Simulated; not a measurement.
## A homologous series of junctions, from (GeH2)2 chain with methyl sulfide ends, between Au (111) faces with adatoms

Aim: the decay constant of the conductance with molecular length.

Method: DFT PBE, plane waves, PAW; relaxation of a junction, electrodes held but for their tips, in the first sound run; inputs show where later runs differ.

## (1) Starting point

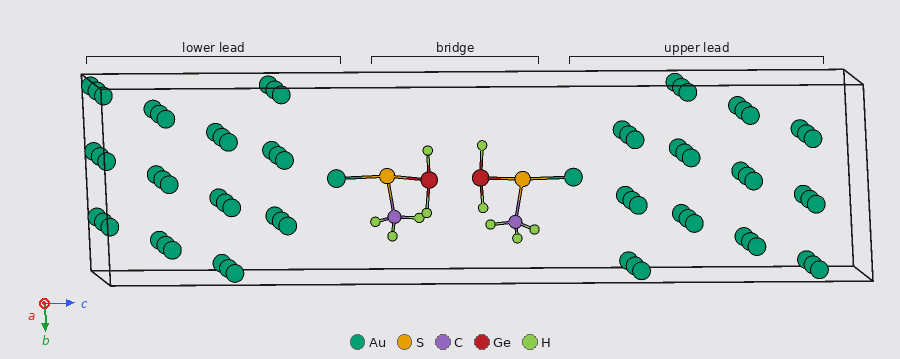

The starting structure, seen from the side, with the c axis across the page (gold teal, sulfur orange, carbon purple, germanium red, hydrogen green).

The cell holds 90 atoms: 74 Au, 2 S, 2 C, 2 Ge and 10 H. Cell: a = 8.825 Å, b = 8.825 Å, c = 30.878 Å, α = 90.0°, β = 90.0°, γ = 60.0°. Electrodes: Au (111) 3x3 face with an adatom; the apex atoms were set 9.599 Å apart; the free molecule is C[S][GeH2][GeH2][S]C. Regions: lower lead, 37 atoms (37 Au); bridge, 16 atoms (2 S, 2 C, 2 Ge and 10 H); upper lead, 37 atoms (37 Au). The structure is stacked along c, and the current runs across the ab planes.

## (2) Relaxation of the scattering region, 90 atoms, molecule oligogermane 2, methyl sulfide ends, units 2

The bridge and the electrodes' tips relax, while 72 atoms stay at the lead's spacing, so that the ends still repeat as a lead.

The input, input.yaml:

```yaml
crystal:
  lattice:
    - [8.8246926292, 0.0, 0.0]
    - [4.4123463146, 7.6424079975, 0.0]
    - [0.0, 0.0, 30.8784947524]
  atoms:
    - { symbol: Au, position: [0.722222222, 0.722222222, 0.0] }
    - { symbol: Au, position: [0.722222222, 0.055555556, 0.0] }
    - { symbol: Au, position: [0.722222222, 0.388888889, 0.0] }
    - { symbol: Au, position: [0.055555556, 0.722222222, 0.0] }
    - { symbol: Au, position: [0.055555556, 0.055555556, 0.0] }
    - { symbol: Au, position: [0.055555556, 0.388888889, 0.0] }
    - { symbol: Au, position: [0.388888889, 0.722222222, 0.0] }
    - { symbol: Au, position: [0.388888889, 0.055555556, 0.0] }
    - { symbol: Au, position: [0.388888889, 0.388888889, 0.0] }
    - { symbol: Au, position: [0.833333333, 0.833333333, 0.077781548] }
    - { symbol: Au, position: [0.833333333, 0.166666667, 0.077781548] }
    - { symbol: Au, position: [0.833333333, 0.5, 0.077781548] }
    - { symbol: Au, position: [0.166666667, 0.833333333, 0.077781548] }
    - { symbol: Au, position: [0.166666667, 0.166666667, 0.077781548] }
    - { symbol: Au, position: [0.166666667, 0.5, 0.077781548] }
    - { symbol: Au, position: [0.5, 0.833333333, 0.077781548] }
    - { symbol: Au, position: [0.5, 0.166666667, 0.077781548] }
    - { symbol: Au, position: [0.5, 0.5, 0.077781548] }
    - { symbol: Au, position: [0.944444444, 0.944444444, 0.155563096] }
    - { symbol: Au, position: [0.944444444, 0.277777778, 0.155563096] }
    - { symbol: Au, position: [0.944444444, 0.611111111, 0.155563096] }
    - { symbol: Au, position: [0.277777778, 0.944444444, 0.155563096] }
    - { symbol: Au, position: [0.277777778, 0.277777778, 0.155563096] }
    - { symbol: Au, position: [0.277777778, 0.611111111, 0.155563096] }
    - { symbol: Au, position: [0.611111111, 0.944444444, 0.155563096] }
    - { symbol: Au, position: [0.611111111, 0.277777778, 0.155563096] }
    - { symbol: Au, position: [0.611111111, 0.611111111, 0.155563096] }
    - { symbol: Au, position: [0.055555556, 0.055555556, 0.233344644] }
    - { symbol: Au, position: [0.055555556, 0.388888889, 0.233344644] }
    - { symbol: Au, position: [0.055555556, 0.722222222, 0.233344644] }
    - { symbol: Au, position: [0.388888889, 0.055555556, 0.233344644] }
    - { symbol: Au, position: [0.388888889, 0.388888889, 0.233344644] }
    - { symbol: Au, position: [0.388888889, 0.722222222, 0.233344644] }
    - { symbol: Au, position: [0.722222222, 0.055555556, 0.233344644] }
    - { symbol: Au, position: [0.722222222, 0.388888889, 0.233344644] }
    - { symbol: Au, position: [0.722222222, 0.722222222, 0.233344644] }
    - { symbol: Au, position: [0.5, 0.5, 0.305681483] }
    - { symbol: S, position: [0.377882995, 0.498583839, 0.375389449] }
    - { symbol: C, position: [0.202737167, 0.720062696, 0.386537406] }
    - { symbol: Ge, position: [0.554009607, 0.505841325, 0.425920247] }
    - { symbol: Ge, position: [0.440150152, 0.505840322, 0.496298182] }
    - { symbol: S, position: [0.623533614, 0.498583666, 0.546829055] }
    - { symbol: C, position: [0.577200272, 0.720062556, 0.53568105] }
    - { symbol: H, position: [0.092679161, 0.753074717, 0.36398274] }
    - { symbol: H, position: [0.24962376, 0.814397299, 0.381594846] }
    - { symbol: H, position: [0.15531743, 0.729582997, 0.420254138] }
    - { symbol: H, position: [0.568463197, 0.672644984, 0.420164637] }
    - { symbol: H, position: [0.738110007, 0.341879542, 0.421387266] }
    - { symbol: H, position: [0.420014111, 0.3418769, 0.500830885] }
    - { symbol: H, position: [0.258891763, 0.6726425, 0.50205394] }
    - { symbol: H, position: [0.654246087, 0.753074878, 0.558235705] }
    - { symbol: H, position: [0.435979074, 0.814397019, 0.540623501] }
    - { symbol: H, position: [0.615099759, 0.729582946, 0.501964334] }
    - { symbol: Au, position: [0.5, 0.5, 0.616536969] }
    - { symbol: Au, position: [0.277777778, 0.277777778, 0.688873808] }
    - { symbol: Au, position: [0.277777778, 0.611111111, 0.688873808] }
    - { symbol: Au, position: [0.277777778, 0.944444444, 0.688873808] }
    - { symbol: Au, position: [0.611111111, 0.277777778, 0.688873808] }
    - { symbol: Au, position: [0.611111111, 0.611111111, 0.688873808] }
    - { symbol: Au, position: [0.611111111, 0.944444444, 0.688873808] }
    - { symbol: Au, position: [0.944444444, 0.277777778, 0.688873808] }
    - { symbol: Au, position: [0.944444444, 0.611111111, 0.688873808] }
    - { symbol: Au, position: [0.944444444, 0.944444444, 0.688873808] }
    - { symbol: Au, position: [0.388888889, 0.388888889, 0.766655356] }
    - { symbol: Au, position: [0.388888889, 0.722222222, 0.766655356] }
    - { symbol: Au, position: [0.388888889, 0.055555556, 0.766655356] }
    - { symbol: Au, position: [0.722222222, 0.388888889, 0.766655356] }
    - { symbol: Au, position: [0.722222222, 0.722222222, 0.766655356] }
    - { symbol: Au, position: [0.722222222, 0.055555556, 0.766655356] }
    - { symbol: Au, position: [0.055555556, 0.388888889, 0.766655356] }
    - { symbol: Au, position: [0.055555556, 0.722222222, 0.766655356] }
    - { symbol: Au, position: [0.055555556, 0.055555556, 0.766655356] }
    - { symbol: Au, position: [0.5, 0.5, 0.844436904] }
    - { symbol: Au, position: [0.5, 0.833333333, 0.844436904] }
    - { symbol: Au, position: [0.5, 0.166666667, 0.844436904] }
    - { symbol: Au, position: [0.833333333, 0.5, 0.844436904] }
    - { symbol: Au, position: [0.833333333, 0.833333333, 0.844436904] }
    - { symbol: Au, position: [0.833333333, 0.166666667, 0.844436904] }
    - { symbol: Au, position: [0.166666667, 0.5, 0.844436904] }
    - { symbol: Au, position: [0.166666667, 0.833333333, 0.844436904] }
    - { symbol: Au, position: [0.166666667, 0.166666667, 0.844436904] }
    - { symbol: Au, position: [0.611111111, 0.611111111, 0.922218452] }
    - { symbol: Au, position: [0.611111111, 0.944444444, 0.922218452] }
    - { symbol: Au, position: [0.611111111, 0.277777778, 0.922218452] }
    - { symbol: Au, position: [0.944444444, 0.611111111, 0.922218452] }
    - { symbol: Au, position: [0.944444444, 0.944444444, 0.922218452] }
    - { symbol: Au, position: [0.944444444, 0.277777778, 0.922218452] }
    - { symbol: Au, position: [0.277777778, 0.611111111, 0.922218452] }
    - { symbol: Au, position: [0.277777778, 0.944444444, 0.922218452] }
    - { symbol: Au, position: [0.277777778, 0.277777778, 0.922218452] }
kpoints:
  mp_grid: { grid: [2, 2, 1] }
scf:
  occupations: { method: fermi_dirac, width: 0.1 }
hamiltonian:
  xc: pbe
relax:
  constraints:
    - { sites: [0, 1, 2, 3, 4, 5, 6, 7, 8, 9, 10, 11, 12, 13, 14, 15, 16, 17, 18, 19, 20, 21, 22, 23, 24, 25, 26, 27, 28, 29, 30, 31, 32, 33, 34, 35, 54, 55, 56, 57, 58, 59, 60, 61, 62, 63, 64, 65, 66, 67, 68, 69, 70, 71, 72, 73, 74, 75, 76, 77, 78, 79, 80, 81, 82, 83, 84, 85, 86, 87, 88, 89] }
  f_tol: 0.05
  max_steps: 35
```

On the command line:

```sh
$ dft run input.yaml --threads 16 --pin off --max-ram 61440MiB --backend cuda --events-out ev --progress --plain --runs-dir out --max-vram 78GiB
```

Numbers of over 12 decimals in the logs are rounded to 6 here.

Output:

```text
Engine: dft, aarch64-unknown-linux-gnu
Pseudopotentials: kind: paw
Pseudopotential: Au, paw, valence charge 19, recommended cutoff 420 eV (normal), Au.paw
Pseudopotential: S, paw, valence charge 6, recommended cutoff 420 eV (normal), S.paw
Pseudopotential: C, paw, valence charge 4, recommended cutoff 420 eV (normal), C.paw
Pseudopotential: Ge, paw, valence charge 14, recommended cutoff 420 eV (normal), Ge.paw
Pseudopotential: H, paw, valence charge 1, recommended cutoff 420 eV (normal), H.paw
Functional definition: PBE
  parameter kappa = 0.804
  parameter beta = 0.066725
  exchange = pbe_x(kappa = kappa, mu = beta*pi^2/3)
  correlation = pbe_c(beta = beta)
[...]
Crystal: 90 atoms, lattice volume = 2082.504 Å³
Basis set: ecut = 420 eV, 40753 PW (Γ), exchange–correlation on 120×120×432 points (8 copies of the dense FFT grid, shifted against one another)
Bands: 879, of which v1, the nominal top of the filled ones, is band 732 counted from 1 (731 counted from 0)
Symmetry: 1 space group operations
Space group: P1 (ITA 1), of the structure as read, at distance tolerance 1.3e-4 Å
k-points: 4
Non-local potential: Au, projectors of the file, l = 0: 3, l = 1: 2, l = 2: 2, l = 3: 1
Non-local potential: S, projectors of the file, l = 0: 2, l = 1: 2, l = 2: 2
Non-local potential: C, projectors of the file, l = 0: 2, l = 1: 2, l = 2: 1
Non-local potential: Ge, projectors of the file, l = 0: 2, l = 1: 2, l = 2: 3, l = 3: 1
Non-local potential: H, projectors of the file, l = 0: 2, l = 1: 1
PAW form: soft (Blöchl's): semilocal exchange-correlation on the pseudo side does not see the compensation charge
PAW one-centre angular grid: Au, 590 points (default); XC on 64 Gauss nodes
PAW one-centre angular grid: S, 110 points (default); XC on 64 Gauss nodes
PAW one-centre angular grid: C, 110 points (default); XC on 64 Gauss nodes
PAW one-centre angular grid: Ge, 590 points (default); XC on 64 Gauss nodes
PAW one-centre angular grid: H, 110 points (default); XC on 64 Gauss nodes
Initial density: superposition of atomic densities (neutral atoms: chi_scale 0, normalization atom), corrected by the library's trained network
Initial wavefunctions: pseudopotential atomic-orbital guess
[...]
Functional: x = pbe(κ = 0.804, μ = 0.219515), c = pbe(β = 0.066725)
SCF iter   1: F=—  HF=-984097.949147 eV  |F-HF|=—  |Δ(HF+E_count)|=         —  Δρ=3.50e-3  dr2=6.57e0  ethr=1.77e-3  ⟨swp⟩=6.0  Hψ=13422  notcnv=0  defer=77
preconditioner: auto → LDOS  [metal: Δε(μ)=0.118 eV  Ē_g=9.443 eV  σ=0.100 eV  W_gap=0.28  n_scr=600 (ndim 8)  ℏωp=24.0 eV  f_vac=0.277  D(μ)=39.36/eV (n_scr^D=240)  β→1.0]
SCF iter   2: F=—  HF=-984097.768823 eV  |F-HF|=—  |Δ(HF+E_count)|=   1.80e-1  Δρ=2.60e-3  dr2=4.46e-1  ethr=4.49e-4  ⟨swp⟩=2.0  Hψ=4136  notcnv=0  defer=399
[...]
SCF iter   7: F=-984097.684842 eV  HF=-984097.684876 eV  |F-HF|=3.40e-5  |Δ(HF+E_count)|=   2.37e-5  Δρ=1.92e-5  dr2=3.74e-5  ethr=4.27e-9  ⟨swp⟩=2.2  Hψ=10990  notcnv=0
SCF 1 converged in 7 iterations: F = -984097.684842 eV  dr2 = 3.74e-5
  greatest PAW one-centre occupation: 1.000 electrons in one spin orbital (limit 2), on the Au atom at site 34 (counted from 0), in its partial waves of l = 0
relax step   1: F+E_penalty+E_count = -984097.68484180 eV  Δ(F+E_penalty+E_count) = +0.000e0 eV  max|allowed force component| = 9.818e-1 eV/Å  Δτ_max = 0.0000 Å  (7 SCF iters, dr2 threshold 6.25e-5 eV, accepted)
[...]
preconditioner: auto → LDOS  [metal: Δε(μ)=0.107 eV  Ē_g=9.360 eV  σ=0.100 eV  W_gap=0.26  n_scr=600 (ndim 8)  ℏωp=24.0 eV  f_vac=0.277  D(μ)=37.63/eV (n_scr^D=214)  β→1.0]
[...]
SCF 2 converged in 6 iterations: F = -984097.831404 eV  dr2 = 4.06e-6
  greatest PAW one-centre occupation: 1.000 electrons in one spin orbital (limit 2), on the Au atom at site 55 (counted from 0), in its partial waves of l = 0
relax step   2: F+E_penalty+E_count = -984097.83140355 eV  Δ(F+E_penalty+E_count) = -1.466e-1 eV  max|allowed force component| = 3.700e-1 eV/Å  Δτ_max = 0.1934 Å  (6 SCF iters, dr2 threshold 6.03e-5 eV, accepted)
[...]
SCF 3 converged in 6 iterations: F = -984097.887232 eV  dr2 = 9.15e-7
relax step   3: F+E_penalty+E_count = -984097.88723233 eV  Δ(F+E_penalty+E_count) = -5.583e-2 eV  max|allowed force component| = 2.065e-1 eV/Å  Δτ_max = 0.1117 Å  (6 SCF iters, dr2 threshold 8.56e-6 eV, accepted)
[... from here on, the SCF cycles and remarks between the steps are left out ...]
relax step   4: F+E_penalty+E_count = -984097.90663481 eV  Δ(F+E_penalty+E_count) = -1.940e-2 eV  max|allowed force component| = 1.060e-1 eV/Å  Δτ_max = 0.1186 Å  (6 SCF iters, dr2 threshold 6.06e-6 eV, accepted)
relax step   5: F+E_penalty+E_count = -984097.91336544 eV  Δ(F+E_penalty+E_count) = -6.731e-3 eV  max|allowed force component| = 5.411e-2 eV/Å  Δτ_max = 0.0826 Å  (6 SCF iters, dr2 threshold 2.96e-6 eV, accepted)
relax step   6: F+E_penalty+E_count = -984097.91889863 eV  Δ(F+E_penalty+E_count) = -5.533e-3 eV  max|allowed force component| = 6.589e-2 eV/Å  Δτ_max = 0.1156 Å  (8 SCF iters, accepted)
relax step   7: F+E_penalty+E_count = -984097.92405602 eV  Δ(F+E_penalty+E_count) = -5.157e-3 eV  max|allowed force component| = 7.270e-2 eV/Å  Δτ_max = 0.1646 Å  (8 SCF iters, accepted)
relax step   8: F+E_penalty+E_count = -984097.92862936 eV  Δ(F+E_penalty+E_count) = -4.573e-3 eV  max|allowed force component| = 9.882e-2 eV/Å  Δτ_max = 0.1878 Å  (6 SCF iters, dr2 threshold 5.29e-6 eV, accepted)
relax step   9: F+E_penalty+E_count = -984097.93088886 eV  Δ(F+E_penalty+E_count) = -2.260e-3 eV  max|allowed force component| = 1.369e-1 eV/Å  Δτ_max = 0.0873 Å  (6 SCF iters, dr2 threshold 9.77e-6 eV, accepted)
relax step  10: F+E_penalty+E_count = -984097.93300504 eV  Δ(F+E_penalty+E_count) = -2.116e-3 eV  max|allowed force component| = 1.490e-1 eV/Å  Δτ_max = 0.1625 Å  (6 SCF iters, dr2 threshold 1.87e-5 eV, accepted)
relax step  11: F+E_penalty+E_count = -984097.93582038 eV  Δ(F+E_penalty+E_count) = -2.815e-3 eV  max|allowed force component| = 9.934e-2 eV/Å  Δτ_max = 0.0496 Å  (5 SCF iters, dr2 threshold 2.22e-5 eV, accepted)
relax step  12: F+E_penalty+E_count = -984097.93736299 eV  Δ(F+E_penalty+E_count) = -1.543e-3 eV  max|allowed force component| = 1.785e-2 eV/Å  Δτ_max = 0.0324 Å  (5 SCF iters, dr2 threshold 4.39e-6 eV, accepted)
[...]
relax step  13: F+E_penalty+E_count = -984097.93736369 eV  Δ(F+E_penalty+E_count) = -6.987e-7 eV  max|allowed force component| = 1.768e-2 eV/Å  Δτ_max = 0.0000 Å  (4 SCF iters, accepted)
[...]
- { symbol: Au, position: [0.055556, 0.055555556, 0.233344644] }
    - { symbol: Au, position: [0.055556, 0.388889, 0.233344644] }
    - { symbol: Au, position: [0.055556, 0.722222, 0.233344644] }
    - { symbol: Au, position: [0.388888889, 0.055555556, 0.233344644] }
    - { symbol: Au, position: [0.388888889, 0.388889, 0.233344644] }
    - { symbol: Au, position: [0.388889, 0.722222, 0.233344644] }
    - { symbol: Au, position: [0.722222, 0.055555556, 0.233344644] }
    - { symbol: Au, position: [0.722222, 0.388889, 0.233344644] }
    - { symbol: Au, position: [0.722222, 0.722222, 0.233344644] }
    - { symbol: Au, position: [0.510377, 0.492622, 0.303912] }
    - { symbol: S, position: [0.361596, 0.548544, 0.371406] }
    - { symbol: C, position: [0.186051, 0.776985, 0.366951] }
    - { symbol: Ge, position: [0.526073, 0.570245, 0.425342] }
    - { symbol: Ge, position: [0.397542, 0.571598, 0.495773] }
    - { symbol: S, position: [0.591113, 0.537510, 0.548984] }
    - { symbol: C, position: [0.556881, 0.759996, 0.551992] }
    - { symbol: H, position: [0.105240, 0.781927, 0.339410] }
    - { symbol: H, position: [0.238971, 0.863528, 0.360525] }
    - { symbol: H, position: [0.107833, 0.815077, 0.396674] }
    - { symbol: H, position: [0.540640, 0.734687, 0.416881] }
    - { symbol: H, position: [0.705637, 0.403167, 0.421050] }
    - { symbol: H, position: [0.377451, 0.408793, 0.499814] }
    - { symbol: H, position: [0.222555, 0.739817, 0.505104] }
    - { symbol: H, position: [0.638375, 0.759394, 0.578851] }
    - { symbol: H, position: [0.419807, 0.855137, 0.558877] }
    - { symbol: H, position: [0.599758, 0.791072, 0.521644] }
    - { symbol: Au, position: [0.497377, 0.499340, 0.618279] }
    - { symbol: Au, position: [0.277777778, 0.277778, 0.688873808] }
    - { symbol: Au, position: [0.277777778, 0.611111, 0.688873808] }
    - { symbol: Au, position: [0.277778, 0.944444, 0.688873808] }
    - { symbol: Au, position: [0.611111111, 0.277778, 0.688873808] }
    - { symbol: Au, position: [0.611111111, 0.611111, 0.688873808] }
    - { symbol: Au, position: [0.611111111, 0.944444, 0.688873808] }
    - { symbol: Au, position: [0.944444, 0.277778, 0.688873808] }
    - { symbol: Au, position: [0.944444, 0.611111, 0.688873808] }
    - { symbol: Au, position: [0.944444, 0.944444, 0.688873808] }
    - { symbol: Au, position: [0.388888889, 0.388889, 0.766655356] }
    - { symbol: Au, position: [0.388889, 0.722222, 0.766655356] }
    - { symbol: Au, position: [0.388888889, 0.055555556, 0.766655356] }
    - { symbol: Au, position: [0.722222, 0.388889, 0.766655356] }
    - { symbol: Au, position: [0.722222, 0.722222, 0.766655356] }
    - { symbol: Au, position: [0.722222, 0.055555556, 0.766655356] }
    - { symbol: Au, position: [0.055556, 0.388889, 0.766655356] }
    - { symbol: Au, position: [0.055556, 0.722222, 0.766655356] }
    - { symbol: Au, position: [0.055556, 0.055555556, 0.766655356] }
    - { symbol: Au, position: [0.5, 0.5, 0.844436904] }
    - { symbol: Au, position: [0.500000, 0.833333, 0.844436904] }
    - { symbol: Au, position: [0.5, 0.166667, 0.844436904] }
    - { symbol: Au, position: [0.833333, 0.5, 0.844436904] }
    - { symbol: Au, position: [0.833333, 0.833333, 0.844436904] }
    - { symbol: Au, position: [0.833333, 0.166667, 0.844436904] }
    - { symbol: Au, position: [0.166666667, 0.5, 0.844436904] }
    - { symbol: Au, position: [0.166666667, 0.833333, 0.844436904] }
    - { symbol: Au, position: [0.166666667, 0.166667, 0.844436904] }
    - { symbol: Au, position: [0.611111111, 0.611111, 0.922218452] }
    - { symbol: Au, position: [0.611111111, 0.944444, 0.922218452] }
    - { symbol: Au, position: [0.611111111, 0.277778, 0.922218452] }
    - { symbol: Au, position: [0.944444, 0.611111, 0.922218452] }
    - { symbol: Au, position: [0.944444, 0.944444, 0.922218452] }
    - { symbol: Au, position: [0.944444, 0.277778, 0.922218452] }
    - { symbol: Au, position: [0.277777778, 0.611111, 0.922218452] }
    - { symbol: Au, position: [0.277778, 0.944444, 0.922218452] }
    - { symbol: Au, position: [0.277777778, 0.277778, 0.922218452] }
```

It took 26 s on 1 × NVIDIA GB200 with 16 threads of Arm Neoverse V2, shared host; peak memory 1.9 GiB.

Step by step:

```
step  energy less that of the first step (eV)  largest force component (eV/Å)
   1                                   0.0000                          0.9818
   2                                  -0.1466                          0.3700
   3                                  -0.2024                          0.2065
   4                                  -0.2218                          0.1060
   5                                  -0.2285                          0.0541
   6                                  -0.2341                          0.0659
   7                                  -0.2392                          0.0727
   8                                  -0.2438                          0.0988
   9                                  -0.2460                          0.1369
  10                                  -0.2482                          0.1490
  11                                  -0.2510                          0.0993
  12                                  -0.2525                          0.0178
  13                                  -0.2525                          0.0177
```

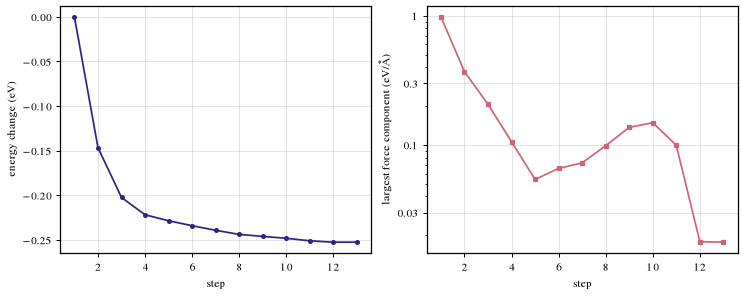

Energy and largest force along the relaxation.

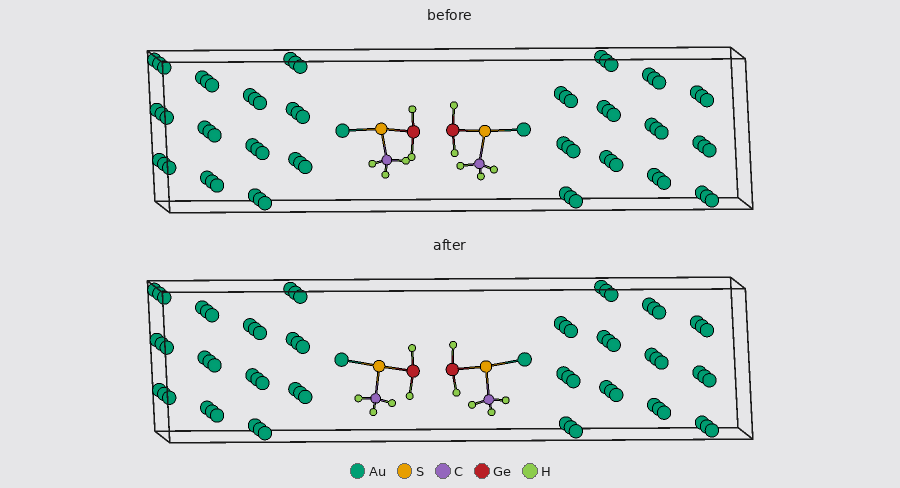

Before and after, at one scale.

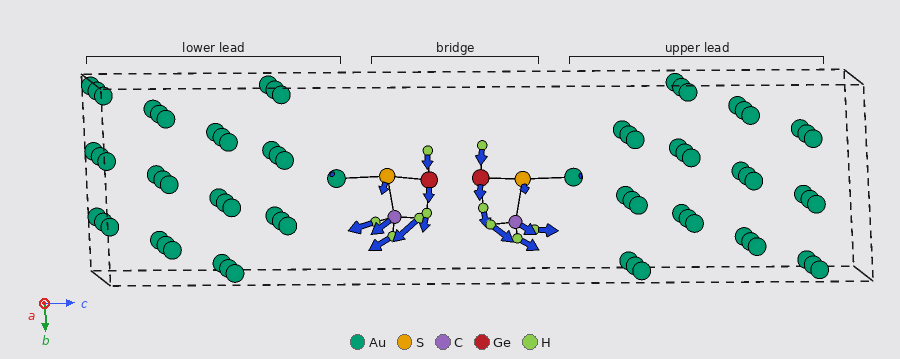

Displacements in the relaxation, exaggerated; the longest in the cell stands for 0.98 Å.

The atoms that moved most (Å):

```
atom      dx     dy      dz  length
 H46  -0.042  0.653  -0.728   0.979
 H44   0.238  0.221  -0.759   0.825
 H53   0.136  0.470   0.608   0.780
 H45   0.123  0.375  -0.651   0.761
 C39   0.104  0.435  -0.605   0.752
 H51  -0.112  0.048   0.637   0.648
 H52   0.037  0.311   0.564   0.645
 C43  -0.003  0.305   0.504   0.589
```

Numbers from this step:

| Quantity | Value |
| --- | --- |
| energy at zero smearing | -984097.3331 eV |

The largest force component on a free atom ends at 0.018 eV/Å, under the limit of 0.05. The apex atoms end 9.71 Å apart, and their nearest bridge atoms lie at 2.38 Å (Au–S) and 2.38 Å (Au–S).

[end of part 1 of 4]

[Logs are printed without paths, hosts, clocks, repeated set-up lines and the standing remarks that a program may print on its own settings, such as how far it seeks lower states.]

[Hosts, paths, dates, database ids (printed as entryN), source tags and the programs' standing remarks are cut or masked in the printed files.]
